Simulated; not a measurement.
**Quasiparticle gap of MgI2/MgI2 (1T bilayer)**

How far does one-shot GW move the PBE gap of MgI2/MgI2 (1T bilayer)?

Calculated with an electronic-structure code; PBE, then G0W0 on it, plane waves, PAW.

## Step 1: The structure

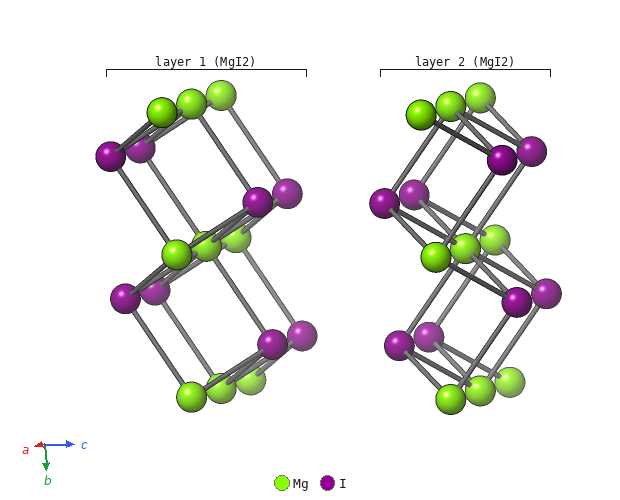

The starting structure, seen from the side, with the c axis across the page (magnesium green, iodine purple). 2×2×1 cells are drawn. Some periodic images of atoms are drawn too.

The cell holds 6 atoms: 2 Mg and 4 I. Its edges and angles: a = 4.210 Å, b = 4.210 Å, c = 47.000 Å, α = 90.0°, β = 90.0°, γ = 120.0°. It derives from I2Mg1. Regions: layer 1 (MgI2), 3 atoms (1 Mg and 2 I); layer 2 (MgI2), 3 atoms (1 Mg and 2 I). Vacuum lies along c.

As a file:

```cif
data_structure
_symmetry_space_group_name_H-M 'P 1'
_symmetry_Int_Tables_number 1
_cell_length_a 4.2100
_cell_length_b 4.2100
_cell_length_c 47.0000
_cell_angle_alpha 90.000
_cell_angle_beta 90.000
_cell_angle_gamma 120.000
_cell_volume 721.43
loop_
_atom_site_label
_atom_site_type_symbol
_atom_site_fract_x
_atom_site_fract_y
_atom_site_fract_z
_atom_site_occupancy
Mg1 Mg 0.00000 0.00000 0.43043 1
I2 I 0.33333 0.66667 0.46596 1
I3 I 0.66667 0.33333 0.39489 1
Mg4 Mg 0.00000 0.00000 0.56957 1
I5 I 0.66667 0.33333 0.60511 1
I6 I 0.33333 0.66667 0.53404 1
```

The start is a generated structure, not a measured one. At the settings of the band run the largest force is still 0.09 eV/Å. Spin-orbit coupling is left out unless a step names it. The default PAW set here is soft_2. Its files were made with PBE. The Coulomb interaction is cut off across the vacuum.

## Step 2: Relaxation

Gaps follow bond lengths, so the structure is brought to rest first.

This step: DFT, PBE-D3(BJ), plane waves, PAW.

The input, input.yaml:

```yaml
crystal:
  lattice:
    - [4.21, 0.0, 0.0]
    - [-2.105, 3.6459669499, 0.0]
    - [0.0, 0.0, 47.0]
  atoms:
    - { symbol: Mg, position: [0.0, 0.0, 0.4304255319] }
    - { symbol: I, position: [0.3333333333, 0.6666666667, 0.4659574468] }
    - { symbol: I, position: [0.6666666667, 0.3333333333, 0.3948936171] }
    - { symbol: Mg, position: [0.0, 0.0, 0.5695744681] }
    - { symbol: I, position: [0.6666666667, 0.3333333333, 0.6051063829] }
    - { symbol: I, position: [0.3333333333, 0.6666666667, 0.5340425532] }
  periodic: [true, true, false]
kpoints:
  mp_grid: { grid: [6, 6, 1] }
hamiltonian:
  xc: pbe
  dispersion: d3bj
scf:
  occupations: { method: fermi_dirac, width: 0.02 }
relax:
  f_tol: 0.01
  max_steps: 100
  cell: {}
```

Launch:

```sh
> dft run input.yaml --threads 4 --pin off --max-ram 17510MiB --backend cpu --events-out ev --progress --plain --runs-dir out
```

Numbers of over 12 decimals in the logs are rounded to 6 here.

Output:

```text
Engine: dft, aarch64-unknown-linux-gnu
Pseudopotentials: kind: paw
Pseudopotential: Mg, paw, valence charge 10, recommended cutoff 420 eV (normal), Mg.paw
Pseudopotential: I, paw, valence charge 17, recommended cutoff 420 eV (normal), I.paw
Functional definition: PBE
  parameter kappa = 0.804
  parameter beta = 0.066725
  exchange = pbe_x(kappa = kappa, mu = beta*pi^2/3)
  correlation = pbe_c(beta = beta)
Crystal: 6 atoms, lattice volume = 721.427 Å³
Basis set: ecut = 420 eV, 13939 PW (Γ), exchange–correlation on 60×60×640 points (8 copies of the dense FFT grid, shifted against one another)
Bands: 53, of which v1, the nominal top of the filled ones, is band 44 counted from 1 (43 counted from 0)
Symmetry: 12 space group operations
Space group: P-6m2 (ITA 187), of the structure as read, at distance tolerance 9.0e-5 Å
k-points: 7 of 36 (time reversal used)
Non-local potential: Mg, projectors of the file, l = 0: 3, l = 1: 2, l = 2: 1
Non-local potential: I, projectors of the file, l = 0: 2, l = 1: 2, l = 2: 2, l = 3: 2
PAW form: soft (Blöchl's): semilocal exchange-correlation on the pseudo side does not see the compensation charge
PAW one-centre angular grid: Mg, 110 points (default); XC on 64 Gauss nodes
PAW one-centre angular grid: I, 590 points (default); XC on 64 Gauss nodes
Initial density: superposition of atomic densities (neutral atoms: chi_scale 0, normalization atom), corrected by the library's trained network
Initial wavefunctions: pseudopotential atomic-orbital guess
Functional: x = pbe(κ = 0.804, μ = 0.219515), c = pbe(β = 0.066725)
SCF iter   1: F=—  HF=-33906.676252 eV  |F-HF|=—  |Δ(HF+E_count)|=         —  Δρ=6.22e-4  dr2=1.09e-2  ethr=1.77e-3  ⟨swp⟩=23.4  Hψ=2670  notcnv=0  defer=4
preconditioner: auto → Resta (q_TF=auto, 1.921 Å⁻¹)  ε∞=1.6  [insulator: Δε(μ)=2.900 eV  Ē_g=9.857 eV  σ=0.020 eV  W_gap=1.00  n_scr=106 (ndim 8)  ℏωp=7.8 eV  f_vac=0.710  D(μ)=0.00/eV (n_scr^D=0)  ε∞_Penn≈1.6  vacuum switching on, ρ_ref=7.0e-3 e/Å³]
SCF iter   2: F=—  HF=-33906.672351 eV  |F-HF|=—  |Δ(HF+E_count)|=   3.90e-3  Δρ=3.37e-4  dr2=2.73e-3  ethr=1.24e-5  ⟨swp⟩=6.0  Hψ=1120  notcnv=0  defer=25
SCF iter   3: F=—  HF=-33906.672142 eV  |F-HF|=—  |Δ(HF+E_count)|=   2.09e-4  Δρ=1.81e-4  dr2=2.88e-4  ethr=3.11e-6  ⟨swp⟩=3.0  Hψ=491  notcnv=0  defer=25
SCF iter   4: F=—  HF=-33906.672430 eV  |F-HF|=—  |Δ(HF+E_count)|=   2.88e-4  Δρ=6.77e-5  dr2=6.12e-5  ethr=3.28e-7  ⟨swp⟩=3.4  Hψ=672  notcnv=0  defer=25
SCF iter   5: F=—  HF=-33906.672297 eV  |F-HF|=—  |Δ(HF+E_count)|=   1.32e-4  Δρ=2.31e-5  dr2=2.90e-6  ethr=6.95e-8  ⟨swp⟩=2.9  Hψ=485  notcnv=0  defer=25
SCF iter   6: F=—  HF=-33906.672303 eV  |F-HF|=—  |Δ(HF+E_count)|=   5.71e-6  Δρ=6.10e-6  dr2=1.94e-7  ethr=3.29e-9  ⟨swp⟩=3.0  Hψ=674  notcnv=0  defer=25
SCF iter   7: F=-33906.672304 eV  HF=-33906.672303 eV  |F-HF|=2.04e-7  |Δ(HF+E_count)|=   1.50e-7  Δρ=1.53e-6  dr2=1.31e-8  ethr=1.14e-10  ⟨swp⟩=7.0  Hψ=1356  notcnv=0
SCF 1 converged in 7 iterations: F = -33906.672304 eV  dr2 = 1.31e-8
  greatest PAW one-centre occupation: 1.000 electrons in one spin orbital (limit 2), on the Mg atom at site 3 (counted from 0), in its partial waves of l = 0
relax step   1: F+E_penalty+E_count = -33906.67230356 eV  Δ(F+E_penalty+E_count) = +0.000e0 eV  max|allowed force component| = 1.489e0 eV/Å  Δτ_max = 0.0000 Å  P = -1.928 N/m  Ω = 721.427 Å³  fix = [c, alpha, beta]  reactions: c -0.000 N/m  (7 SCF iters, dr2 threshold 1.00e-7 eV, accepted)
[...]
relax step   2: F+E_penalty+E_count = -33906.95745030 eV  Δ(F+E_penalty+E_count) = -2.851e-1 eV  max|allowed force component| = 2.676e-1 eV/Å  Δτ_max = 0.1976 Å  P = -0.232 N/m  Ω = 719.055 Å³  energy of the carried Pulay correction = +5.706e-5 eV  fix = [c, alpha, beta]  reactions: c -0.000 N/m  (6 SCF iters, dr2 threshold 6.00e-7 eV, accepted)
[...]
relax step   3: F+E_penalty+E_count = -33907.07841898 eV  Δ(F+E_penalty+E_count) = -1.210e-1 eV  max|allowed force component| = 1.654e-1 eV/Å  Δτ_max = 0.1949 Å  P = -0.648 N/m  Ω = 706.702 Å³  energy of the carried Pulay correction = +3.572e-4 eV  fix = [c, alpha, beta]  reactions: c -0.000 N/m  (7 SCF iters, dr2 threshold 6.00e-7 eV, accepted)
[...]
relax step   4: F+E_penalty+E_count = -33907.12326492 eV  Δ(F+E_penalty+E_count) = -4.485e-2 eV  max|allowed force component| = 1.836e-1 eV/Å  Δτ_max = 0.1459 Å  P = -0.235 N/m  Ω = 693.537 Å³  energy of the carried Pulay correction = +6.828e-4 eV  fix = [c, alpha, beta]  reactions: c -0.000 N/m  (7 SCF iters, dr2 threshold 6.00e-7 eV, accepted)
[...]
relax step   5: F+E_penalty+E_count = -33907.14332875 eV  Δ(F+E_penalty+E_count) = -2.006e-2 eV  max|allowed force component| = 2.414e-2 eV/Å  Δτ_max = 0.1344 Å  P = +0.049 N/m  Ω = 693.511 Å³  energy of the carried Pulay correction = +6.835e-4 eV  fix = [c, alpha, beta]  reactions: c +0.000 N/m  (7 SCF iters, dr2 threshold 6.00e-7 eV, accepted)
[...]
relax step   6: F+E_penalty+E_count = -33907.14401473 eV  Δ(F+E_penalty+E_count) = -6.860e-4 eV  max|allowed force component| = 1.971e-3 eV/Å  Δτ_max = 0.0285 Å  P = -0.024 N/m  Ω = 693.377 Å³  energy of the carried Pulay correction = +6.868e-4 eV  fix = [c, alpha, beta]  reactions: c -0.000 N/m  (7 SCF iters, dr2 threshold 3.64e-8 eV, accepted)
[...]
relax step   7: F+E_penalty+E_count = -33907.14331094 eV  Δ(F+E_penalty+E_count) = +7.038e-4 eV  max|allowed force component| = 2.001e-3 eV/Å  Δτ_max = 0.0000 Å  P = -0.023 N/m  Ω = 693.377 Å³  fix = [c, alpha, beta]  reactions: c -0.000 N/m  stress off target by 2.31e-2 N/m on what of the cell is left free  SCF on the basis re-selected at this cell (its energy is not comparable with the rows above)  (6 SCF iters)
basis re-selected at this cell: Δ(F+E_penalty+E_count) = +7.038e-4 eV, ΔP = +0.001 N/m vs the last step (what re-selecting the basis moved, of the pressure what is left beyond the Pulay correction that the steps carried, after the strain that the cell walked since its last selection, with what the two solves' SCF thresholds leave and, on support functions, any second-order correction that the steps lacked; it is no m [...]
SCF converged after 6 iterations
Free energy (F): -33907.143311 eV
Harris-Foulkes:  -33907.143311 eV  (|F-HF|=5.09e-11)
Internal energy: -33907.143311 eV  (E = F + TS)
E sigma→0 (E₀):  -33907.143311 eV
Fermi energy:    -4.566673 eV
--- Per-component energies (eV) ---
  E_band       = -3232.254337
  E_kinetic    = 907.985531
  E_local      = -348100.646777  (includes V_loc(G=0)·N_el)
  E_nonlocal   = -171.195809
  E_hartree    = 173224.352667
  E_xc         = -570.461976
  E_vxc        = -589.521972  (∫ρ·V_xc dr)
  E_paw        = -19852.630879  (= ΣΔE_a)
  E_vpaw       = -1727.579972  (= ΣTr[D̂ρ^β])
  E_aug_tail   = -0.000071  (compensation charges beyond the density's cutoff)
  E_ewald      = 160657.016040
  E_disp       = -1.562037  (pairwise vdW)
  E_smearing   = -0.000000  (= −TS)
  E_closure    = -0.000000  (closes the sum)
  Σ components = -33907.143311   (vs F -33907.143311, Δ=0.00e0)
--- Forces (eV/Å), atoms counted from 1 ---
  atom   1  Mg     0.00000000    -0.00000000    -0.00200094
  atom   2  I      0.00000000    -0.00000000    -0.00171299
  atom   3  I     -0.00000000     0.00000000    -0.00044880
  atom   4  Mg     0.00000000    -0.00000000     0.00200094
  atom   5  I     -0.00000000     0.00000000     0.00044880
  atom   6  I      0.00000000    -0.00000000     0.00171299
  max |Σ_I F_I| component: 6.51e-19 eV/Å
--- 2D stress c σ (N/m, compression-positive) ---
       -0.023127       0.000000       0.000000
        0.000000      -0.023127       0.000000
        0.000000       0.000000       0.000000
  P = ½ c Tr σ = -0.0231 N/m
--- Relaxed structure (6 steps of the walk, 6 accepted, 1 SCFs on fresh bases) ---
  F+E_penalty+E_count = -33907.14331094 eV   max|allowed force component| = 2.001e-3 eV/Å   (the final SCF, on the basis selected at the relaxed cell)
  cell:  # Å, volume = 693.3771 Å³
    - [4.127343, 0.0, 0.0]
    - [-2.063671, 3.574384, 0.0]
    - [0.0, 0.0, 47.0]
  atoms:
    - { symbol: Mg, position: [0, 0, 0.420163] }
    - { symbol: I, position: [0.333333, 0.666667, 0.455924] }
    - { symbol: I, position: [0.666667, 0.333333, 0.384371] }
    - { symbol: Mg, position: [0, 0, 0.579837] }
    - { symbol: I, position: [0.666667, 0.333333, 0.615629] }
    - { symbol: I, position: [0.333333, 0.666667, 0.544076] }
```

It took 40 s on 4 threads of Arm Neoverse V1, shared host; peak memory 1.1 GiB.

Step by step:

```tsv
step	energy less that of the first step (eV)	largest force component (eV/Å)	volume (Å³)
1	0.0000	1.4894	721.43
2	-0.2851	0.2676	719.05
3	-0.4061	0.1654	706.70
4	-0.4510	0.1836	693.54
5	-0.4710	0.0241	693.51
6	-0.4717	0.0020	693.38
7*	-0.4710	0.0020	693.38
```

Relaxation steps marked * repeat the geometry before them on a plane-wave basis chosen anew for their cell, so energy and pressure can jump there.

The run keeps the 12 symmetry operations that it works with, so distortions that break them were not tested.

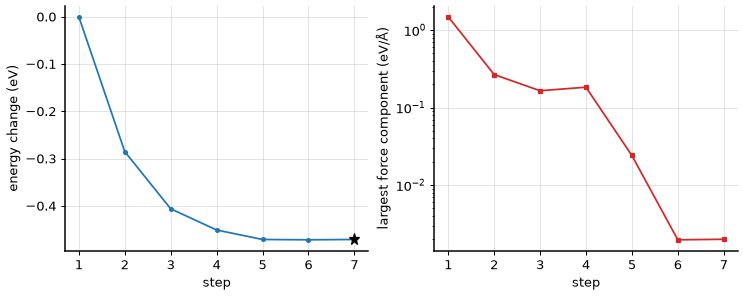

Energy and largest force along the relaxation. Stars mark steps on a basis chosen anew.

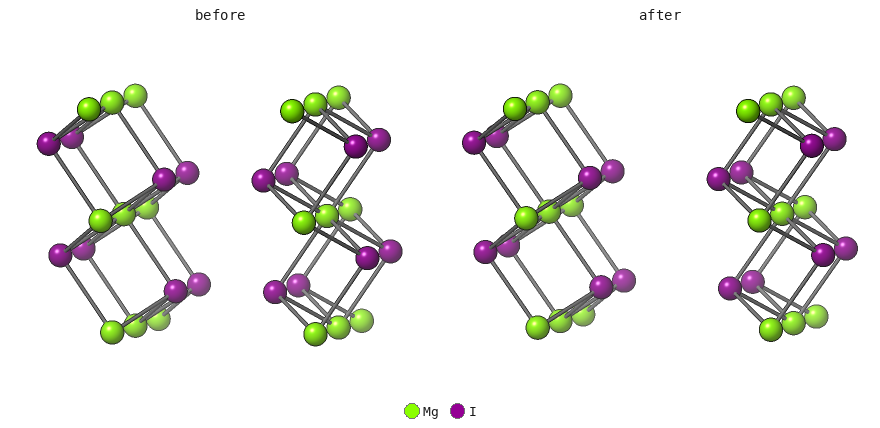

The structure before and after the relaxation, drawn at the same scale.

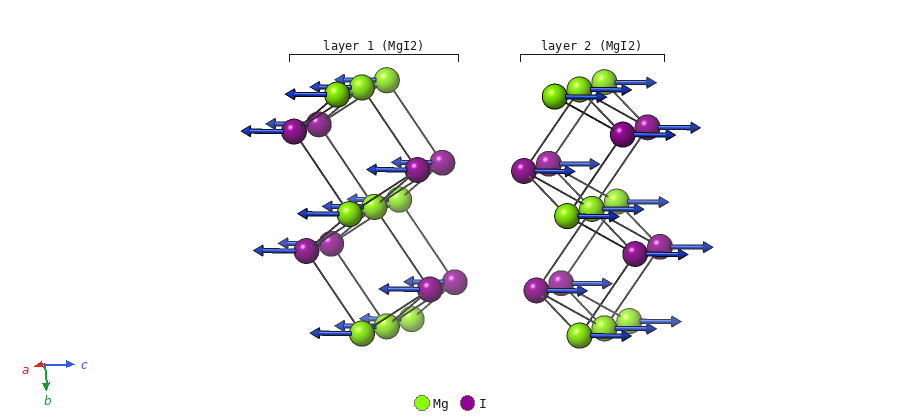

Displacements in the relaxation, exaggerated, measured against the changing cell; the longest in the cell stands for 0.49 Å. 2×2×1 cells are drawn. Some periodic images of atoms are drawn too.

```tsv
cell as run	before	after	change
a (Å)	4.210	4.127	-2.0 %
b (Å)	4.210	4.127	-2.0 %
```

The atoms that moved most (Å, along periodic axes as changes of fractional coordinates times the final cell, across vacuum about the mean position):

```tsv
atom	dx	dy	dz	length
I3	0.000	0.000	-0.495	0.495
I5	0.000	0.000	0.495	0.495
Mg1	0.000	0.000	-0.482	0.482
Mg4	0.000	0.000	0.482	0.482
I6	0.000	0.000	0.472	0.472
I2	0.000	0.000	-0.472	0.472
```

The relaxed structure:

```xyz
6
Lattice="4.1273 0.0000 0.0000 -2.0637 3.5744 0.0000 0.0000 0.0000 47.0000" Properties=species:S:1:pos:R:3
Mg    0.0000    0.0000   19.7476
I     0.0000    2.3829   21.4284
I     2.0637    1.1915   18.0655
Mg    0.0000    0.0000   27.2524
I     2.0637    1.1915   28.9345
I     0.0000    2.3829   25.5716
```

## Step 3: The PBE band structure

The cheap functional maps the bands first; the places of the edges decide which points the dearer methods must see.

This step: DFT, PBE, plane waves, PAW.

The cell differs from the one that the last finished run ended in (c 47.000 → 44.900 Å).

The input, input.yaml:

```yaml
crystal:
  lattice:
    - [4.1273425794, 0.0, 0.0]
    - [-2.0636712897, 3.5743835239, 0.0]
    - [0.0, 0.0, 44.9]
  atoms:
    - { symbol: Mg, position: [0.0, 0.0, 0.4164287295] }
    - { symbol: I, position: [0.3333333333, 0.6666666667, 0.4538628034] }
    - { symbol: I, position: [0.6666666667, 0.3333333333, 0.3789632776] }
    - { symbol: Mg, position: [0.0, 0.0, 0.5835712705] }
    - { symbol: I, position: [0.6666666667, 0.3333333333, 0.6210367224] }
    - { symbol: I, position: [0.3333333333, 0.6666666667, 0.5461371966] }
  periodic: [true, true, false]
kpoints:
  mp_grid: { grid: [6, 6, 1] }
  band_path:
    path:
      - [0, 0, 0]
      - [0.5, 0, 0]
      - [0.3333333333333, 0.3333333333333, 0]
      - [0, 0, 0]
    npoints: 10
hamiltonian:
  xc: pbe
scf:
  occupations: { method: fermi_dirac, width: 0.02 }
  n_extra_bands: 6
output:
  eigenvalues: true
  forces: true
  stress: true
  write_density: true
  write_potential: true
  elf: true
  volumetric_format: npy
```

Output:

```text
[...]
Crystal: 6 atoms, lattice volume = 662.396 Å³
Basis set: ecut = 420 eV, 12787 PW (Γ), exchange–correlation on 60×60×640 points (8 copies of the dense FFT grid, shifted against one another)
Bands: 50, of which v1, the nominal top of the filled ones, is band 44 counted from 1 (43 counted from 0)
Symmetry: 12 space group operations
[...]
k-points: 7 of 36 (time reversal used)
[...]
SCF iter   1: F=—  HF=-33905.584336 eV  |F-HF|=—  |Δ(HF+E_count)|=         —  Δρ=5.52e-4  dr2=5.57e-3  ethr=1.77e-3  ⟨swp⟩=22.7  Hψ=2417  notcnv=0
[...]
SCF iter   6: F=-33905.581259 eV  HF=-33905.581259 eV  |F-HF|=5.21e-7  |Δ(HF+E_count)|=   3.53e-6  Δρ=2.90e-6  dr2=5.47e-8  ethr=1.14e-10  ⟨swp⟩=25.7  Hψ=3557  notcnv=0
SCF 1 converged in 6 iterations: F = -33905.581259 eV  dr2 = 5.47e-8
[...]
NSCF: frozen V_eff on 31 k-points
WARN: The input density's exchange-correlation potential varies sharply where the density is thin. Do not read a vacuum level from v_tot or v_xc, or from such a field of the output density. On a cell that repeats whose density bears no net charge and no dipole along the vacuum's axis use v_es (v_loc + v_h of the components); under efield.dipole_correction with no amplitude use v_es + v_field, which holds any external [...]
SCF converged after 6 iterations
Free energy (F): -33905.581259 eV
[...]
Internal energy: -33905.581259 eV  (E = F + TS)
E sigma→0 (E₀):  -33905.581259 eV
Fermi energy:    -4.566605 eV
[...]
--- Forces (eV/Å), atoms counted from 1 ---
  atom   1  Mg     0.00000000     0.00000000    -0.01789231
  atom   2  I      0.00000000     0.00000000     0.01398031
  atom   3  I     -0.00000000    -0.00000000    -0.09281540
  atom   4  Mg    -0.00000000     0.00000000     0.01789231
  atom   5  I     -0.00000000    -0.00000000     0.09281540
  atom   6  I     -0.00000000     0.00000000    -0.01398031
  max |Σ_I F_I| component: 2.43e-17 eV/Å
--- 2D stress c σ (N/m, compression-positive) ---
        1.824803       0.000000       0.000000
        0.000000       1.824803       0.000000
        0.000000       0.000000       0.000000
  P = ½ c Tr σ = 1.8248 N/m
--- Band table (eV; the first three rows and the last of 7) ---
  k-point 0: bands = [... 40 lower, -6.3600, -6.3600, -6.3265, -6.3265, -2.3752, -1.9879 (-1.9879°), -1.4325 (-1.4325°), -1.3437 (-1.3437°), ... 2 higher]
  k-point 1: bands = [... 40 lower, -6.8980, -6.7168, -6.4573, -6.4191, -1.6746, -1.4574 (-1.4574°), -0.8951 (-0.8951°), -0.7010 (-0.7011°), ... 2 higher]
  k-point 2: bands = [... 40 lower, -7.1577, -6.7701, -6.7163, -6.6735, -2.3228, -2.1833, -1.0221, -0.6789 (-0.6789°), ... 2 higher]
  k-point 6: bands = [... 40 lower, -7.4390, -7.1954, -7.1440, -6.9081, -2.0621, -1.7986, -0.3062, -0.1533, ... 2 higher]
  ° read free of the cell's end (the report's vacuum.weakly_bound_levels)
```

The job ended after 22 s (4 threads; peak memory 1.5 GiB; 84 s of CPU time).

In the SCF lines HF is the Harris–Foulkes energy and dr2 the Hartree energy of the density residual, in eV; the loop may stop once dr2 is under the threshold and the program's other checks hold. Hψ counts applications of the Hamiltonian.

Numbers from this step:

```
filled bands                    : 44
gap                             : 3.524 eV
valence top at                  : Γ
conduction bottom at            : M
least direct gap                : 3.951 eV
cell height                     : 44.90 Å
thickness between outer atoms   : 10.87 Å
ionisation potential (top face) : 6.327 eV
electron affinity (top face)    : 2.803 eV
```

The gap is indirect, with the least direct gap 0.43 eV higher.

The electronic bands at the labelled points (eV, zero at the top of the highest nominally filled band):

```tsv
point	band 41	band 42	band 43	band 44	band 45	band 46	band 47	band 48
Γ	-0.03	-0.03	0.00	0.00	3.95	4.34	4.89	4.98
M	-0.94	-0.59	-0.52	-0.48	3.52	3.71	5.30	5.40
K	-1.11	-0.87	-0.82	-0.58	4.26	4.53	6.02	6.17
Γ	-0.03	-0.03	0.00	0.00	3.95	4.34	4.89	4.98
```

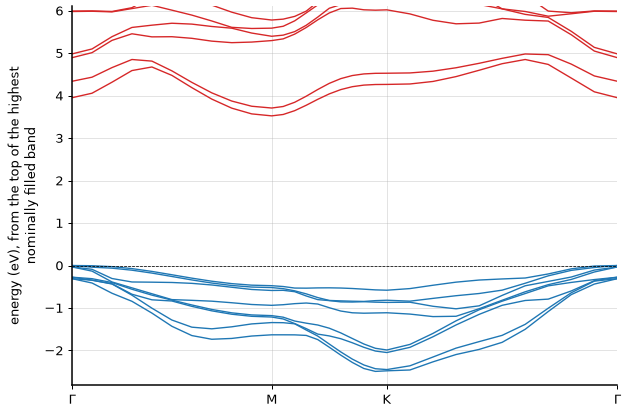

Electronic bands along the path; lines of filled and empty bands in two colours.

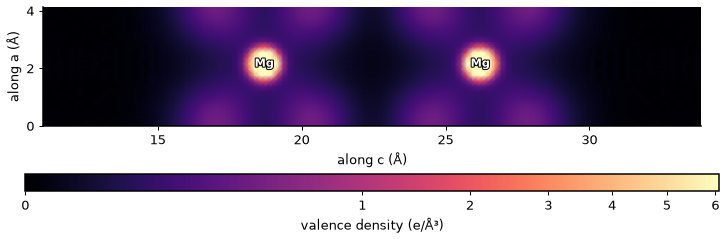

Valence density in the ca plane at fractional y = 0.000, with atoms of Mg within 0.2 Å of it. It is the smooth field of the valence electrons, not physical close to the nuclei. The map starts off the cell's origin, so that atoms lie inside it. The colour scale is stretched toward low values. The far vacuum is left out of the map.

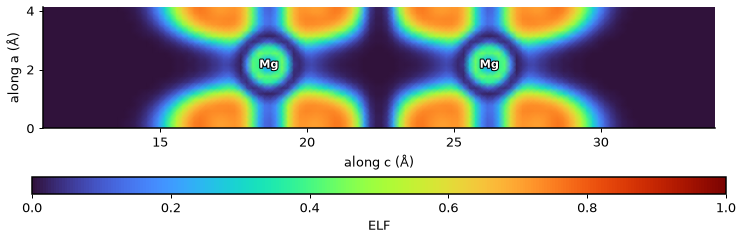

ELF in the ca plane at fractional y = 0.000, with atoms of Mg within 0.2 Å of it. It is the smooth field of the valence electrons, not physical close to the nuclei. The map starts off the cell's origin, so that atoms lie inside it. The far vacuum is left out of the map.

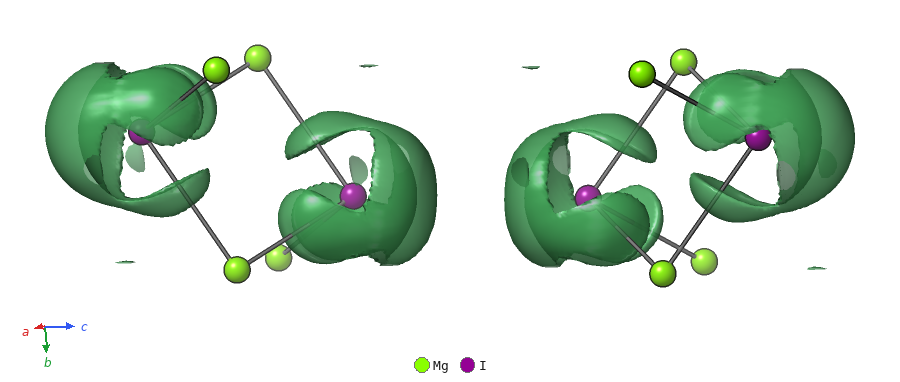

Surface of ELF = 0.75.

[end of part 1 of 2]

[Paths, hosts, dates, memory and timing lines, banners, echoed tables and standing remarks are left out of the program output.]

[Logs are printed without paths, hosts, clocks, repeated set-up lines and the standing remarks that a program may print on its own settings, such as how far it seeks lower states.]

[Runs of the session that timed out or met a known fault of the program may be left out.]

[Cells called generated may have been cut or substituted from an entry of the Crystallography Open Database or the Materials Project.]

[Hosts, paths, dates, database ids (printed as entryN), source tags and the programs' standing remarks are cut or masked in the printed files.]
